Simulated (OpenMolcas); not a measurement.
Run report: CH₄FSi, single-point calculation (part 1 of 3)

- system: CH₄FSi, multiplicity 2
- method: HF/ANO-R1, UHF, sfX2C (OpenMolcas 26.06)

The geometry comes from this level: PBE0-D4/def2-TZVP.

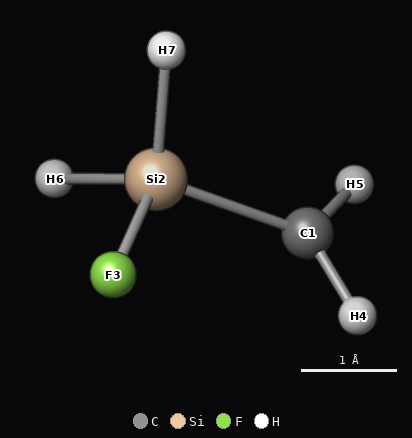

Figure 1. The structure (ball-and-stick view, seen at a tilt; atoms are numbered from 1 in the order of the input). Bond lengths as drawn: C–H 1.09 Å, C–Si 1.83 Å, F–Si 1.60 Å and H–Si 1.49 Å.

## Key numbers

```tsv
quantity	value
outcome	converged
total energy	−429.350055 hartree
basis functions	66
⟨S²⟩	0.760
dipole moment	1.97 debye
hardware	1 thread of Intel Xeon @ 2.90GHz (Ice Lake), 64 GiB of memory available, shared host
wall time	7.5 s
peak memory	0.42 GiB
```

## Input
```
* CH4FSi Hartree-Fock

&GATEWAY
 Coord
 7
 angstrom
 C       -0.871900       0.281100      -0.615800
 Si       0.588600      -0.157300       0.392500
 F        0.652600      -1.749500       0.550500
 H       -1.536000      -0.466000      -1.038500
 H       -1.136000       1.310700      -0.837900
 H        0.509900       0.430600       1.755300
 H        1.854000       0.282500      -0.251700
 Basis
 ANO-R1
 Group
 NoSym

&SEWARD

&SCF
 UHF
 Spin
 2
 Scramble
 0.25
 PrOrbitals
 1 2
```

Run as:
```bash
export MOLCAS_MEM=1860
pymolcas step1.inp > step1.log
```

## What the program printed
```
--- Start Module: gateway ---

                                              &GATEWAY

                       available to each process: 1.9 GB of memory, 1 thread

++    Symmetry information:
      ---------------------

                    Character Table for C1

                             E
                    a        1  x, y, xy, Rz, z, xz, Ry, yz, Rx, I
--

++    Basis set information:
      ----------------------

      Basis set label: C.ANO-R...3S2P1D.

      Electronic valence basis set:
      ------------------
      Associated Effective Charge   6.000000 au
      Associated Actual Charge      6.000000 au
      Nuclear Model: Finite nucleus - Gaussian distribution
        Gaussian exponent, Xi/bohr**(-2):  6.80775E+08

      Shell  nPrim  nBasis  Cartesian Spherical Contaminant
         s      12       3        X
         p       7       2        X
         d       3       1                 X

      Basis set label: SI.ANO-R...4S3P1D.

      Electronic valence basis set:
      ------------------
      Associated Effective Charge  14.000000 au
      Associated Actual Charge     14.000000 au
      Nuclear Model: Finite nucleus - Gaussian distribution
        Gaussian exponent, Xi/bohr**(-2):  4.34677E+08

      Shell  nPrim  nBasis  Cartesian Spherical Contaminant
         s      16       4        X
         p      11       3        X
         d       7       1                 X

      Basis set label: F.ANO-R...3S2P1D.

      Electronic valence basis set:
      ------------------
      Associated Effective Charge   9.000000 au
      Associated Actual Charge      9.000000 au
      Nuclear Model: Finite nucleus - Gaussian distribution
        Gaussian exponent, Xi/bohr**(-2):  5.35469E+08

      Shell  nPrim  nBasis  Cartesian Spherical Contaminant
         s      13       3        X
         p       8       2        X
         d       4       1                 X

      Basis set label: H.ANO-R...2S1P.

      Electronic valence basis set:
      ------------------
      Associated Effective Charge   1.000000 au
      Associated Actual Charge      1.000000 au
      Nuclear Model: Finite nucleus - Gaussian distribution
        Gaussian exponent, Xi/bohr**(-2):  2.12482E+09

      Shell  nPrim  nBasis  Cartesian Spherical Contaminant
         s       7       2        X
         p       4       1        X
--

++    Molecular structure info:
      -------------------------

                    ************************************************
                    **** Cartesian Coordinates / bohr, angstrom ****
                    ************************************************

     Center  Label                x              y              z                     x              y              z
        1      C1              -1.647652       0.531202      -1.163693             -0.871900       0.281100      -0.615800
        2      SI2              1.112293      -0.297254       0.741718              0.588600      -0.157300       0.392500
        3      F3               1.233235      -3.306076       1.040294              0.652600      -1.749500       0.550500
        4      H4              -2.902619      -0.880612      -1.962481             -1.536000      -0.466000      -1.038500
        5      H5              -2.146729       2.476864      -1.583402             -1.136000       1.310700      -0.837900
        6      H6               0.963571       0.813716       3.317036              0.509900       0.430600       1.755300
        7      H7               3.503552       0.533848      -0.475644              1.854000       0.282500      -0.251700

                    ***************************************
                    *    InterNuclear Distances / bohr    *
                    ***************************************

               1 C1            2 SI2           3 F3            4 H4            5 H5            6 H6
    1 C1       0.000000
    2 SI2      3.454595        0.000000
    3 F3       5.280320        3.026018        0.000000
    4 H4       2.050908        4.875706        5.657281        0.000000
    5 H5       2.052031        4.870640        7.193770        3.462329        0.000000
    6 H6       5.193769        2.808672        4.714760        6.759547        6.037741        0.000000
    7 H7       5.196954        2.809060        4.711414        6.726843        6.076851        4.573210

               7 H7
    7 H7       0.000000

                    *******************************************
                    *    InterNuclear Distances / angstrom    *
                    *******************************************

               1 C1            2 SI2           3 F3            4 H4            5 H5            6 H6
    1 C1       0.000000
    2 SI2      1.828093        0.000000
    3 F3       2.794225        1.601300        0.000000
    4 H4       1.085294        2.580113        2.993704        0.000000
    5 H5       1.085888        2.577432        3.806779        1.832185        0.000000
    6 H6       2.748424        1.486285        2.494943        3.576998        3.195035        0.000000
    7 H7       2.750109        1.486491        2.493173        3.559692        3.215731        2.420039

               7 H7
    7 H7       0.000000

                    **************************************
                    *    Valence Bond Angles / degree    *
                    **************************************
                          Atom centers                 Phi
                      4 H4       1 C1       5 H5       115.10
                      6 H6       2 SI2      7 H7       108.99
--

            Nuclear Potential Energy            107.84974786 au

--- Stop Module: gateway /rc=_RC_ALL_IS_WELL_ ---

--- Start Module: seward ---

                                              &SEWARD

                       available to each process: 1.9 GB of memory, 1 thread

               SEWARD will generate:
                  Multipole Moment integrals up to order  2
                  Kinetic Energy integrals
                  Nuclear Attraction integrals (finite nuclei - Gaussian type)
                  One-Electron Hamiltonian integrals
                  Velocity integrals
                  Relativistic X2C integrals
                  Orbital angular momentum around (  0.5426  -0.9806   0.4101 )
                  Velocity quadrupole around (  0.5426  -0.9806   0.4101 )
                  Atomic mean-field integrals
                  Two-Electron Repulsion integrals

                   Integrals are discarded if absolute value <: 1.00E-14
                   Integral cutoff threshold is set to       <: 1.00E-16

            Nuclear Potential Energy            107.84974786 au

      Basis set specifications :
      Symmetry species         a
      Basis functions           66

--- Stop Module: seward /rc=_RC_ALL_IS_WELL_ ---
--- Module seward spent 4 seconds ---

--- Start Module: scf ---

                                                &SCF

                       available to each process: 1.9 GB of memory, 1 thread

++    Input section:
      --------------

      Header of the integral files:

      Cartesian coordinates in angstrom:
      -----------------------------------------------------
      No.  Label        X            Y            Z
      -----------------------------------------------------
       1   C1        -0.87190000   0.28110000  -0.61580000
       2   SI2        0.58860000  -0.15730000   0.39250000
       3   F3         0.65260000  -1.74950000   0.55050000
       4   H4        -1.53600000  -0.46600000  -1.03850000
       5   H5        -1.13600000   1.31070000  -0.83790000
       6   H6         0.50990000   0.43060000   1.75530000
       7   H7         1.85400000   0.28250000  -0.25170000
      -----------------------------------------------------
      Nuclear repulsion energy =  107.84974786
--

++    Orbital specifications:
      -----------------------

      Symmetry species               1
                                     a
      Frozen orbitals                0
      Occupied orbitals alpha       17
      Occupied orbitals beta        16
      Secondary orbitals alpha      49
      Secondary orbitals beta       50
      Deleted orbitals               0
      Total number of orbitals      66
      Number of basis functions     66
--

      Molecular charge                           0.000

++    Optimization specifications:
      ----------------------------

      SCF Algorithm: Conventional USCF
      D(i)-D(i-1) density differences are used
      Number of density matrices in core                 5
      Maximum number of NDDO SCF iterations            400
      Maximum number of HF SCF iterations              400
      Threshold for SCF energy change             1.00E-09
      Threshold for density matrix                1.00E-04
      Threshold for Fock matrix                   1.50E-04
      Threshold for linear dependence             1.00E-09
      Threshold at which DIIS is turned on        1.50E-01
      Maximum depth in the DIIS procedure                5
      Maximum depth in the BFGS Hessian update          30
      Threshold at which QNR/C2DIIS is turned on  7.50E-02
      Threshold for Norm(delta) (QNR/C2DIIS)      1.00E-03
      All orbitals punched on: UHFORB
--

      Input vectors read from INPORB
      Orbital file label: *Guess orbitals
      Start orbitals are scrambled in order to introduce symmetry breaking

++ Convergence information
                               UHF SCF        iterations: Energy and convergence statistics

Iter     Tot. SCF        One-elec.       Two-elec.     Energy      Max Dij or  Max Fij      DNorm      TNorm      AccCon     Time
         Energy          Energy          Energy        Change      Delta Norm                                                in Sec.
   1  -428.998503091  -806.289930491   269.441679539   0.00E+00    5.75E-01*   1.03E-01*    7.76E+00   1.13E+02   None         0.
   2  -417.987818020  -778.623300845   252.785734963   1.10E+01*   3.20E-01*   5.02E-01*    3.17E+01   1.09E+02   EDIIS        0.
   3  -429.313552735  -809.244929742   272.081629145  -1.13E+01*   1.25E-01*   3.61E-02*    1.94E+00   1.13E+02   EDIIS        0.
   4  -429.341393847  -809.831502860   272.640361152  -2.78E-02*   7.78E-02*   1.69E-02*    5.01E-01   1.13E+02   c2DIIS       0.
   5  -429.348986484  -809.397069056   272.198334711  -7.59E-03*   1.82E-02*   1.23E-02*    1.88E-01   1.13E+02   c2DIIS       0.
   6  -429.349897141  -809.508621507   272.308976505  -9.11E-04*   1.81E-02*   3.16E-03*    4.86E-02   1.13E+02   QNRc2DIIS    0.
   7  -429.349994696  -809.462074819   272.262332262  -9.76E-05*   2.76E-02*   2.08E-03*    2.37E-02   1.13E+02   QNRc2DIIS    0.
   8  -429.350049747  -809.469835789   272.270038180  -5.51E-05*   3.38E-03*   5.55E-04*    3.56E-02   1.13E+02   QNRc2DIIS    0.
   9  -429.350053589  -809.469999618   272.270198168  -3.84E-06*   3.85E-03*   3.33E-04*    4.45E-03   1.13E+02   QNRc2DIIS    0.
  10  -429.350055326  -809.470368834   272.270565647  -1.74E-06*   1.15E-03*   8.58E-05     4.88E-03   1.13E+02   QNRc2DIIS    0.
  11  -429.350055471  -809.471429364   272.271626032  -1.44E-07*   3.57E-04    2.51E-05     1.51E-03   1.13E+02   QNRc2DIIS    0.
  12  -429.350055487  -809.471316795   272.271513446  -1.66E-08*   1.00E-04    6.22E-06     5.35E-04   1.13E+02   QNRc2DIIS    0.
  13  -429.350055489  -809.471297542   272.271494192  -1.48E-09*   5.72E-05    3.94E-06     1.52E-04   1.13E+02   QNRc2DIIS    0.
  14  -429.350055489  -809.471323941   272.271520591  -3.28E-10    1.07E-05    1.20E-06     9.19E-05   1.13E+02   QNRc2DIIS    0.

       Convergence after  14 Iterations
--

 *****************************************************************************************************************************
 *                                             SCF/KS-DFT Program, Final results                                             *
 *                                                       Final Results                                                       *
 *****************************************************************************************************************************

::    Total SCF energy                               -429.3500554891
      One-electron energy                            -809.4713239412
      Two-electron energy                             272.2715205910
      Nuclear repulsion energy                        107.8497478612
      Kinetic energy (interpolated)                   433.9492011107
      Virial theorem                                    0.9894016498
      Total spin, S(S+1)                                0.7601011975
      Total spin, S                                     0.5050379085
      Max non-diagonal density matrix element           0.0000035331
      Max non-diagonal Fock matrix element              0.0000004349

      All orbitals with orbital energies smaller than  E(LUMO)+0.5 are printed

++    Molecular orbitals:
      -------------------

      Title: UHF orbitals (alpha)

      Molecular orbitals for symmetry species 1: a

      Basis set list:
        1 C1     1s                 15 SI2    1s                 29 SI2    3d1-               43 F3     3d1-               57 H6     1s
        2 C1     2s                 16 SI2    2s                 30 SI2    3d0                44 F3     3d0                58 H6     2s
        3 C1     3s                 17 SI2    3s                 31 SI2    3d1+               45 F3     3d1+               59 H6     2px
        4 C1     2px                18 SI2    4s                 32 SI2    3d2+               46 F3     3d2+               60 H6     2py
        5 C1     3px                19 SI2    2px                33 F3     1s                 47 H4     1s                 61 H6     2pz
        6 C1     2py                20 SI2    3px                34 F3     2s                 48 H4     2s                 62 H7     1s
        7 C1     3py                21 SI2    4px                35 F3     3s                 49 H4     2px                63 H7     2s
        8 C1     2pz                22 SI2    2py                36 F3     2px                50 H4     2py                64 H7     2px
        9 C1     3pz                23 SI2    3py                37 F3     3px                51 H4     2pz                65 H7     2py
       10 C1     3d2-               24 SI2    4py                38 F3     2py                52 H5     1s                 66 H7     2pz
       11 C1     3d1-               25 SI2    2pz                39 F3     3py                53 H5     2s
       12 C1     3d0                26 SI2    3pz                40 F3     2pz                54 H5     2px
       13 C1     3d1+               27 SI2    4pz                41 F3     3pz                55 H5     2py
       14 C1     3d2+               28 SI2    3d2-               42 F3     3d2-               56 H5     2pz

  Index Energy  Occupation Coefficients ...

    1  -68.9817    1.0000         15 SI2    1s     ( 0.999),

    2  -26.2907    1.0000         33 F3     1s     ( 1.000),

    3  -11.2480    1.0000          1 C1     1s     ( 1.000),

    4   -6.1919    1.0000         16 SI2    2s     ( 0.998),

    5   -4.2720    1.0000         22 SI2    2py    ( 0.997),
```
